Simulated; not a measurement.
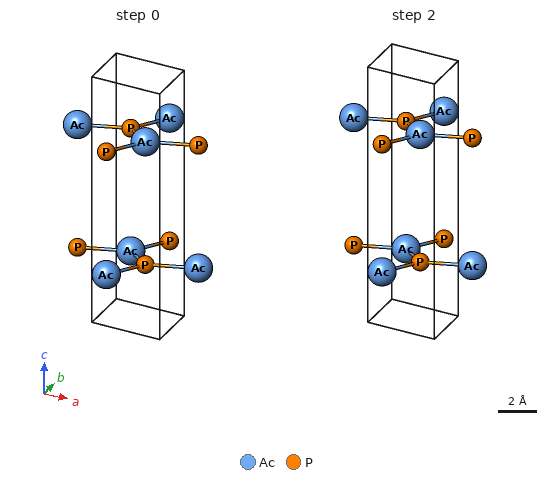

The structure of a crystal of AcP (built on the hBN type) (coarse preliminary run) before (left) and after (right) a relaxation, at one scale.

Style: ball-and-stick. Shown: the cell of the calculation, slightly off an axis.

These are results of DFT PBEsol, scalar-relativistic, plane waves, PAW, not measurements. Settings: plane-wave cutoff 600 eV; k-point mesh 4 × 4 × 2; occupations gaussian; smearing width 0.05 eV; no spin polarisation; cell relaxed at fixed volume; force threshold 0.04 eV/Å; at most 40 steps.

### Summarise the run.

No atom moves by more than 0.005 Å relative to the cell. The drawn cell changes at constant volume: a = b 5.086 → 4.989 Å (−1.9 %), c 13.530 → 14.062 Å (+3.9 %). Near-neighbour distances that change, for instance: Ac–P 2.936 → 2.880 Å. The space group stays P6_3/mmc (No. 194). The energy falls by 90.5 meV per cell of the calculation in 1 accepted move (2 points after the start). All forces vanish by symmetry, so only the cell relaxes. The pressure goes from −1.62 to −0.43 GPa. The SCF was repeated once at an unchanged geometry on a basis and grid sized afresh for the cell, which shifted the energy by less than 0.05 meV per cell of the calculation at most.

Cost: a run of the PBEsol fixed-volume relaxation behind this (4 atoms in its input) took 23 s on 4 threads (processor not recorded). The program was a development build.
